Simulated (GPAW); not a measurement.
**WSi2N4 monolayer: simulated STM images**

Aim: Tersoff-Hamann images of WSi2N4 monolayer at several biases.

Program: GPAW 26.7.0. Level of theory: GPAW, PAW setups; layer in a repeated cell with vacuum, relaxation of atoms and in-plane cell, in the first sound run; inputs show where later runs differ. Results are calculated unless marked as measured.

## Step 1: Starting point

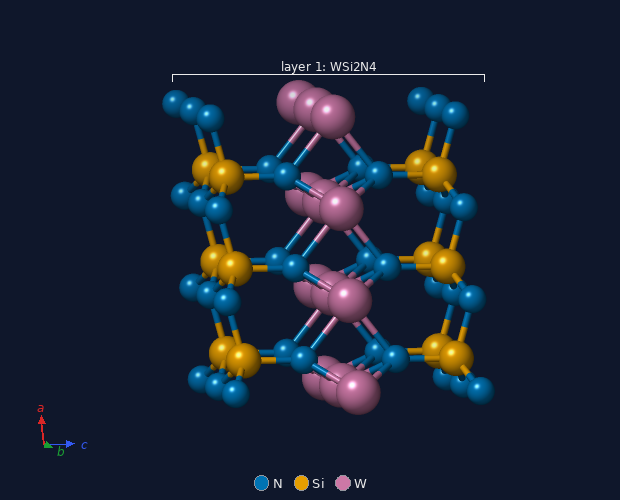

The starting structure, seen from the side, with the c axis across the page (nitrogen blue, silicon orange, tungsten pink). 3×2×1 cells are drawn. Bonds to atoms that aren't drawn are left out. Some periodic images of atoms are drawn too.

The cell holds 7 atoms: 4 N, 2 Si and 1 W. Cell: a = 2.920 Å, b = 2.920 Å, c = 23.101 Å, α = 90.0°, β = 90.0°, γ = 120.0°. Vacuum lies along c.

## Step 2: Relaxation

The atoms are relaxed first, since the surface dipole, and with it the work function, follows the positions of the outer layers.

Input file run.py:

```python
import json
import numpy as np
from ase import Atoms
from ase.filters import FrechetCellFilter
from ase.optimize import BFGS
from gpaw import GPAW, PW

slab = Atoms(
    ['N', 'Si', 'N', 'W', 'N', 'Si', 'N'],
    positions=[
        [0.00000, 0.00000, 8.00000],
        [-0.00000, 1.68586, 8.46943],
        [-0.00000, 1.68586, 10.21943],
        [0.00000, 0.00000, 11.55051],
        [-0.00000, 1.68586, 12.88159],
        [-0.00000, 1.68586, 14.63159],
        [0.00000, 0.00000, 15.10102]],
    cell=[[2.92, 0.0, 0.0], [-1.46, 2.52879, 0.0], [0.0, 0.0, 23.101]],
    pbc=[True, True, True])

slab.calc = GPAW(mode=PW(600), xc='PBE', kpts={'size': (12, 12, 1), 'gamma': True},
                 occupations={'name': 'fermi-dirac', 'width': 0.05}, nbands='200%',
                 convergence={'density': 1e-05}, maxiter=200,
                 symmetry={'tolerance': 1e-3}, txt='slab.txt')
result = {}
# The in-plane cell is free; stress needs a cell that repeats along all three vectors
path = []
opt = BFGS(FrechetCellFilter(slab, mask=[1, 1, 0, 0, 0, 1]), maxstep=0.2)
opt.attach(lambda: path.append((slab.get_potential_energy(), slab.positions.tolist(), slab.get_forces().tolist())))
result['relaxed'] = bool(opt.run(fmax=0.02, steps=45))
result['path'] = path
result['cell'] = slab.cell.tolist()
print('in-plane lattice', slab.cell.cellpar().round(4)[[0, 1, 5]])
energy = slab.get_potential_energy()
fermi = slab.calc.get_fermi_level()
v = slab.calc.get_electrostatic_potential().mean((0, 1)) - fermi
n = slab.calc.get_pseudo_density().mean((0, 1))
L = slab.cell[2, 2]
z = np.arange(len(v)) * L / len(v)
low, high = slab.positions[:, 2].min(), slab.positions[:, 2].max()
below, above = np.interp([low - 5.8, high + 5.8], z, v)
slopes = [np.interp(x, z, np.gradient(v, z)) for x in (low - 5.8, high + 5.8)]
eps = np.array([[slab.calc.get_eigenvalues(k, s) for k in range(len(slab.calc.get_ibz_k_points()))]
                for s in range(slab.calc.get_number_of_spins())]) - fermi
top, bottom = eps[eps < 0].max(), eps[eps > 0].min()
dipole = slab.get_dipole_moment()[2]
print(f'energy {energy:.4f} eV, Fermi level {fermi:.4f} eV, dipole {dipole:.5f} e A')
print(f'potential 5.8 A off the faces, from the Fermi level: lower {below:.4f} eV, upper {above:.4f} eV')
print(f'slope of the potential there: lower {slopes[0]:.5f}, upper {slopes[1]:.5f} eV/A')
print(f'nearest levels on the mesh: {top:.4f} and {bottom:.4f} eV')
print('magnetic moment', round(slab.get_magnetic_moment(), 3))
result.update(energy=energy, fermi=fermi, dipole=dipole, below=below, above=above, slopes=slopes, edges=[top, bottom],
              z=z.tolist(), v=v.tolist(), n=n.tolist(), positions=slab.positions.tolist(),
              forces=slab.get_forces(apply_constraint=False).tolist(), moments=slab.get_magnetic_moments().tolist())
json.dump(result, open('result.json', 'w'))
```

Command:

```
$ OMP_NUM_THREADS=1 OPENBLAS_NUM_THREADS=1 python run.py
```

The program printed:

```text
Step          Energy          fmax
BFGS:    0      -61.370717        1.987893
BFGS:    1      -61.482344        0.857329
BFGS:    2      -61.539281        0.470436
BFGS:    3      -61.538864        0.415127
BFGS:    4      -61.524629        0.293749
BFGS:    5      -61.515054        0.206553
BFGS:    6      -61.509411        0.043730
BFGS:    7      -61.509586        0.029050
BFGS:    8      -61.509658        0.033059
BFGS:    9      -61.509303        0.028726
BFGS:   10      -61.508355        0.023664
BFGS:   11      -61.507760        0.008464
in-plane lattice [  2.8793   2.8793 120.    ]
energy -61.5078 eV, Fermi level 2.3803 eV, dipole 0.00037 e A
potential 5.8 A off the faces, from the Fermi level: lower 4.1877 eV, upper 4.1860 eV
slope of the potential there: lower -0.00008, upper 0.00086 eV/A
nearest levels on the mesh: -1.2773 and 1.1994 eV
magnetic moment 0.0
```

It took 15 min on 1 thread of Arm Neoverse V2, shared host; peak memory 0.53 GiB.

This step gave:

| Property | Result |
| --- | --- |
| dipole along the normal | 3.67e-4 e·Å |
| levels nearest the Fermi level on the mesh | -1.277, 1.199 eV from the Fermi level |

The electrostatic potential energy of an electron (without an applied field's), less the Fermi level, planar mean oscillates, so the rows of the table below give means over windows of 1.11 Å about each position, cut where the curve ends. Its maxima inside the range that stand out by 2 % of the span (Å: eV): 9.6: -1.28, 10.7: -9.53, 12.4: -9.53, 13.5: -1.28. Its minima: 8.1: -24.5, 10.3: -14.2, 11.6: -30.8, 12.8: -14.2, 15.0: -24.5.

Electrostatic potential energy of an electron (without an applied field's), less the Fermi level, planar mean against z; means over each step:

```tsv
z (Å)	electrostatic potential energy of an electron (without an applied field's), less the Fermi level, planar mean (eV)
0.56	4.19
1.67	4.19
2.77	4.19
3.88	4.19
4.99	4.18
6.10	4.06
7.21	-0.986
8.32	-21.2
9.43	-4.86
10.54	-12.0
11.65	-24.1
12.76	-9.90
13.87	-7.30
14.98	-19.9
16.09	1.56
17.20	4.12
18.31	4.18
19.42	4.18
20.53	4.19
21.64	4.19
22.75	4.19
```

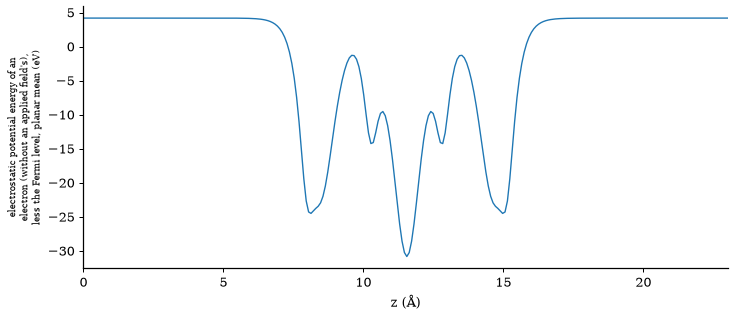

Electrostatic potential energy of an electron (without an applied field's), less the Fermi level, planar mean against z.

The pseudo valence density, planar mean by z:

```tsv
z (Å)	pseudo valence density, planar mean (e/Å³)
5	1.3e-4
6	0.00325
7	0.0953
8	0.890
9	0.271
10	0.631
11	0.812
12	0.953
13	0.707
14	0.254
15	0.885
16	0.138
17	0.00468
18	1.8e-4
```

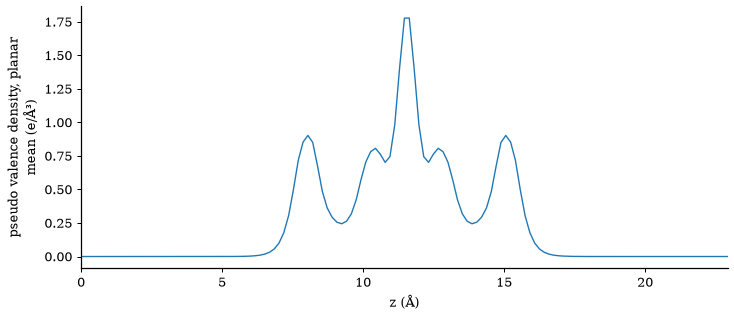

Pseudo valence density, planar mean, plotted against z.

The relaxation lowered the energy of the cell by 0.137 eV (energies extrapolated to zero smearing; the optimiser's log prints free energies). The largest force left on a free atom is 0.0085 eV/Å.

## Step 3: The slab's potential

With the geometry fixed, the planar mean of the potential gives the vacuum level on each side.

This step: GPAW, PAW setups; slab in vacuum (GPAW 26.7.0).

The cell differs from the one that the last finished run ended in (c 23.101 → 23.151 Å).

Input file run.py:

```python
import json
import numpy as np
from ase import Atoms
from ase.dft.stm import STM
from gpaw import GPAW, PW

slab = Atoms(
    ['N', 'Si', 'N', 'W', 'N', 'Si', 'N'],
    positions=[
        [-0.00000, -0.00000, 8.00000],
        [-0.00000, 1.66238, 8.53906],
        [-0.00000, 1.66238, 10.30198],
        [-0.00000, -0.00000, 11.57560],
        [-0.00000, 1.66238, 12.84923],
        [0.00000, 1.66238, 14.61214],
        [-0.00000, 0.00000, 15.15120]],
    cell=[[2.87934, -0.0, 0.0], [-1.43967, 2.49357, 0.0], [0.0, 0.0, 23.1512]],
    pbc=[True, True, False])

slab.calc = GPAW(mode=PW(500), xc='PBE', kpts={'size': (12, 12, 1), 'gamma': True},
                 occupations={'name': 'fermi-dirac', 'width': 0.05}, nbands='200%',
                 convergence={'density': 1e-05}, maxiter=200,
                 poissonsolver={'dipolelayer': 'xy'},
                 symmetry={'tolerance': 1e-3}, txt='slab.txt')
result = {}
energy = slab.get_potential_energy()
fermi = slab.calc.get_fermi_level()
v = slab.calc.get_electrostatic_potential().mean((0, 1)) - fermi
n = slab.calc.get_pseudo_density().mean((0, 1))
L = slab.cell[2, 2]
z = np.arange(len(v)) * L / len(v)
low, high = slab.positions[:, 2].min(), slab.positions[:, 2].max()
below, above = np.interp([low - 5.8, high + 5.8], z, v)
slopes = [np.interp(x, z, np.gradient(v, z)) for x in (low - 5.8, high + 5.8)]
eps = np.array([[slab.calc.get_eigenvalues(k, s) for k in range(len(slab.calc.get_ibz_k_points()))]
                for s in range(slab.calc.get_number_of_spins())]) - fermi
top, bottom = eps[eps < 0].max(), eps[eps > 0].min()
dipole = slab.get_dipole_moment()[2]
print(f'energy {energy:.4f} eV, Fermi level {fermi:.4f} eV, dipole {dipole:.5f} e A')
print(f'potential 5.8 A off the faces, from the Fermi level: lower {below:.4f} eV, upper {above:.4f} eV')
print(f'slope of the potential there: lower {slopes[0]:.5f}, upper {slopes[1]:.5f} eV/A')
print(f'nearest levels on the mesh: {top:.4f} and {bottom:.4f} eV')
print('magnetic moment', round(slab.get_magnetic_moment(), 3))
result.update(energy=energy, fermi=fermi, dipole=dipole, below=below, above=above, slopes=slopes, edges=[top, bottom],
              z=z.tolist(), v=v.tolist(), n=n.tolist(), positions=slab.positions.tolist(),
              forces=slab.get_forces(apply_constraint=False).tolist(), moments=slab.get_magnetic_moments().tolist())

# Images need the states of the whole zone, up to time reversal
slab.calc = slab.calc.fixed_density(symmetry={'point_group': False}, txt='states.txt', nbands='320%',
                                    convergence={'bands': 'CBM+2.3'})
stm = STM(slab)
result['stm'] = []
for bias in [-1.5, 2.0]:
    height = high + 3.5
    current = stm.get_averaged_current(bias, height)
    x, y, h = stm.scan(bias, current)
    i, f = divmod(height / L * stm.ldos.shape[2], 1)
    I = abs((1 - f) * stm.ldos[:, :, int(i)] + f * stm.ldos[:, :, int(i) + 1])
    print(f'bias {bias} V: mean current at 3.5 A {current:.4e}, corrugation {np.ptp(h):.4f} A')
    result['stm'].append(dict(bias=bias, current=current, h=(h - high).tolist(), I=I.tolist()))
json.dump(result, open('result.json', 'w'))
```

The program printed:

```text
energy -59.7462 eV, Fermi level 2.2124 eV, dipole 0.00007 e A
potential 5.8 A off the faces, from the Fermi level: lower 4.3467 eV, upper 4.3455 eV
slope of the potential there: lower -0.00114, upper 0.00114 eV/A
nearest levels on the mesh: -1.1027 and 1.3462 eV
magnetic moment 0.0
bias -1.5 V: mean current at 3.5 A 5.4843e-07, corrugation 0.0936 A
bias 2.0 V: mean current at 3.5 A 2.0535e-05, corrugation 0.0775 A
```

It took 4 min on 1 thread; peak memory 0.73 GiB.

Numbers from this step:

| Property | Result |
| --- | --- |
| dipole along the normal | 7.36e-5 e·Å |
| levels nearest the Fermi level on the mesh | -1.103, 1.346 eV from the Fermi level |
| upper work function | 4.345 eV |
| lower work function | 4.347 eV |
| corrugation -1.5 | 0.09364 Å |
| corrugation 2 | 0.07750 Å |
| upper ionisation energy | 5.448 eV |

The electrostatic potential energy of an electron (without an applied field's), less the Fermi level, planar mean oscillates, so the rows of the table below give means over windows of 1.06 Å about each position, cut where the curve ends. Its maxima inside the range that stand out by 2 % of the span (Å: eV): 9.6: -1.09, 10.7: -9.36, 12.4: -9.36, 13.5: -1.09. Its minima: 8.1: -24.4, 10.3: -14.3, 11.6: -30.6, 12.8: -14.3, 15.0: -24.4.

Electrostatic potential energy of an electron (without an applied field's), less the Fermi level, planar mean against z; means over each step:

```tsv
z (Å)	electrostatic potential energy of an electron (without an applied field's), less the Fermi level, planar mean (eV)
0.53	4.35
1.59	4.35
2.65	4.35
3.71	4.34
4.77	4.34
5.83	4.29
6.89	2.77
7.95	-16.8
9.01	-11.5
10.07	-7.53
11.13	-19.5
12.19	-16.5
13.25	-6.04
14.31	-14.9
15.37	-13.1
16.43	3.45
17.49	4.31
18.55	4.34
19.61	4.34
20.67	4.35
21.73	4.35
22.79	4.35
```

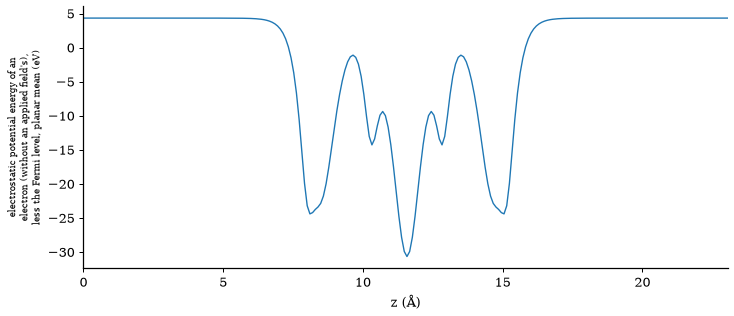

Electrostatic potential energy of an electron (without an applied field's), less the Fermi level, planar mean against z.

Pseudo valence density, planar mean against z:

```tsv
z (Å)	pseudo valence density, planar mean (e/Å³)
5	1.2e-4
6	0.00308
7	0.0909
8	0.877
9	0.278
10	0.616
11	0.766
12	1.01
13	0.712
14	0.254
15	0.876
16	0.147
17	0.00503
18	1.9e-4
19	9.6e-6
```

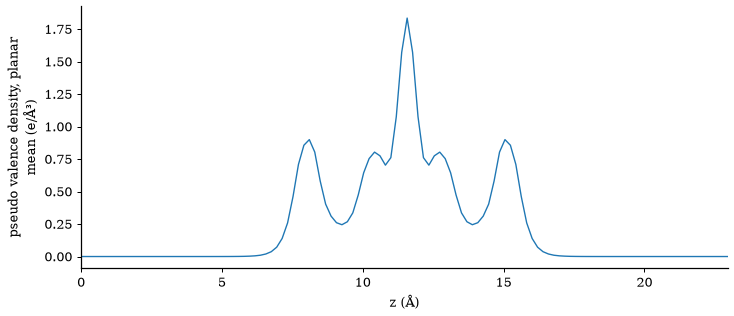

Pseudo valence density, planar mean, plotted against z.

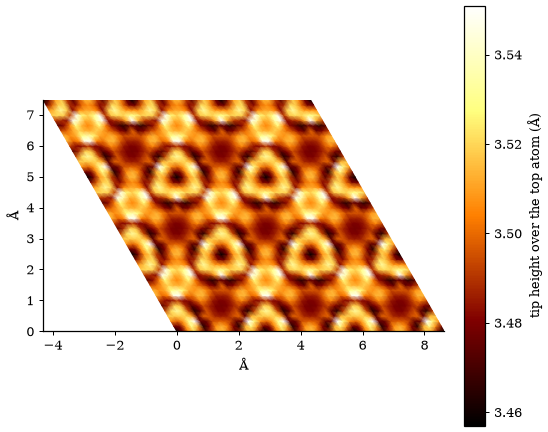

Tip height over the top atom over a1 and a2. Sample bias -1.5 V, constant current at the mean current 3.5 Å over the top atom. The cell is repeated, with its origin at the lower left corner.

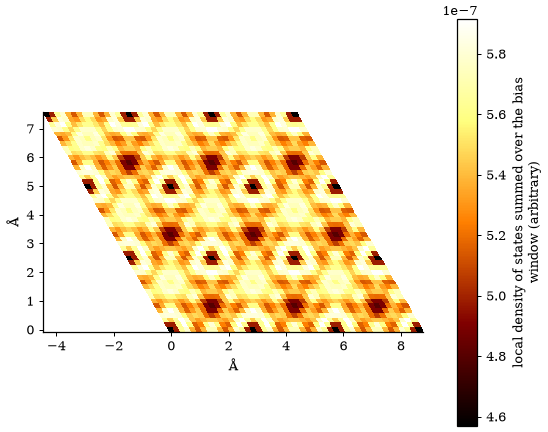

Local density of states summed over the bias window over a1 and a2. Sample bias -1.5 V, constant height 3.5 Å over the top atom. The cell is repeated, with its origin at the lower left corner.

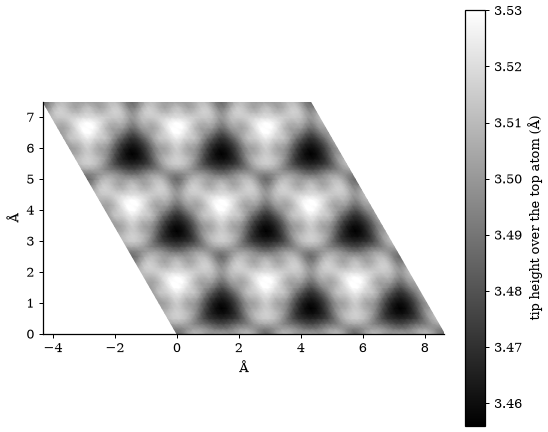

Tip height over the top atom over a1 and a2. Sample bias 2 V, constant current at the mean current 3.5 Å over the top atom. The cell is repeated, with its origin at the lower left corner.

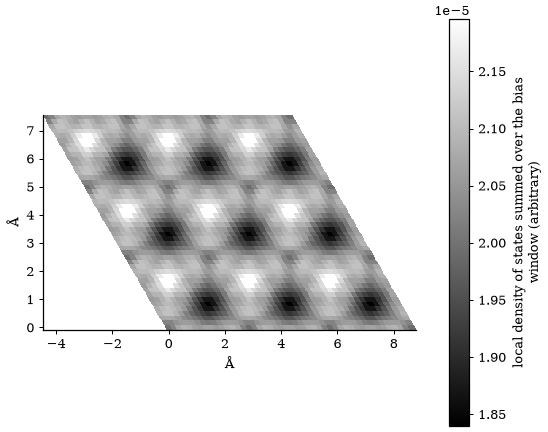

Local density of states summed over the bias window over a1 and a2. Sample bias 2 V, constant height 3.5 Å over the top atom. The cell is repeated, with its origin at the lower left corner.

Force by atom:

```tsv
atom	x (eV/Å)	y (eV/Å)	z (eV/Å)	size
N1	0.000	0.000	-0.186	0.186
Si2	0.000	0.000	0.040	0.040
N3	0.000	0.000	0.047	0.047
W4	0.000	0.000	0.000	0.000
N5	0.000	0.000	-0.047	0.047
Si6	0.000	0.000	-0.040	0.040
N7	0.000	0.000	0.186	0.186
```

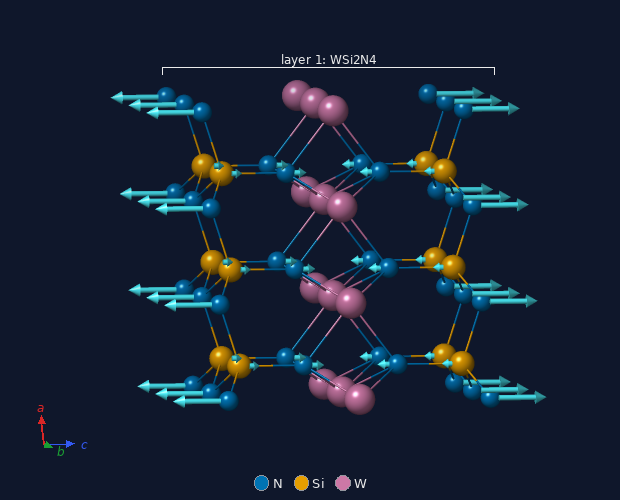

Force as arrows, the longest 0.186 eV/Å. Bonds to atoms that aren't drawn are left out. 3×2×1 cells are drawn. Some periodic images of atoms are drawn too.

The layer is gapped, so the Fermi level lies somewhere inside the gap, set by smearing and numerics, and these work functions are no property of the material; the band edges below the vacuum level are. The potential is flat to 0.001 eV/Å where it is read, so the vacuum is wide enough.

## Step 4: What came out

```json
{
 "work function, both faces (Fermi level placed in the gap by the smearing)": "4.35 eV",
 "ionisation energy from the upper face (highest filled level on the mesh)": "5.45 eV",
 "electron affinity from the upper face (lowest empty Kohn-Sham level on the mesh)": "3.00 eV",
 "dipole along the normal": "7.4e-5 e Å, near the numerical noise",
 "corrugation at -1.5 V": "0.0936 Å as printed, 0.040 Å or less without short-wave noise",
 "corrugation at 2 V": "0.0775 Å"
}
```

**Reading.** At -1.5 V GPAW's map carries short-wave noise, which can't be real at this height: without waves under 1.5 Å it spans 0.040 Å against 0.094 Å printed. The reading below uses the filtered value, which may still be too high. The corrugation at constant current is largest at 2 V, where the tip height varies by 0.078 Å over the cell. Negative sample bias images filled states, positive bias empty ones. The levels nearest the Fermi level on the mesh lie 2.45 eV apart, so the slab is gapped there: the smearing puts the Fermi level inside the gap, and from either face the ionisation energy is the work function plus 1.1 eV. Both are Kohn-Sham levels on the mesh, and semilocal gaps are too small, so the affinity tends to come out too large and the ionisation energy too small. The images are of Tersoff-Hamann type: an s-wave tip, no tip-sample forces, heights closer than in a microscope. With elements this heavy, spin-orbit coupling can move band edges by tenths of an eV. Biases count from a Fermi level whose place in the gap is arbitrary, so only their reach past the band edges has a meaning. The layer's cell and atoms come from the relaxation; spin-orbit coupling and temperature are left out.

[Logs are printed without paths, hosts, clocks, repeated set-up lines and the standing remarks that a program may print on its own settings, such as how far it seeks lower states.]

[Hosts, paths, dates, database ids (printed as entryN), source tags and the programs' standing remarks are cut or masked in the printed files.]
